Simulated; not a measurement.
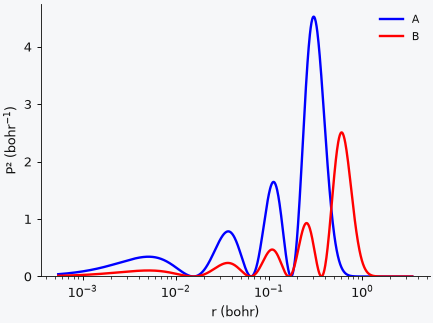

System: the U²⁵⁺ ion, configuration [Xe] 4f11 6s2. All numbers are computed, not measured: scalar-relativistic Kohn-Sham, LDA (Slater exchange, Perdew-Wang correlation), spin-unpolarised, spherical densities, finite nucleus (the in-house radial solver).

The plot shows the radial probability densities P² of 5s and 4s.

Q: Which curve belongs to which orbital?

Answer: A is 4s; B is 5s. 4s: outer maximum at 0.303 bohr, ⟨r⟩ = 0.316 bohr, 3 nodes, eigenvalue −2083 eV; 5s: outer maximum at 0.603 bohr, ⟨r⟩ = 0.616 bohr, 4 nodes, eigenvalue −910.1 eV.

Cost: the run behind this took 0.18 s of wall time on one thread (processor not recorded).
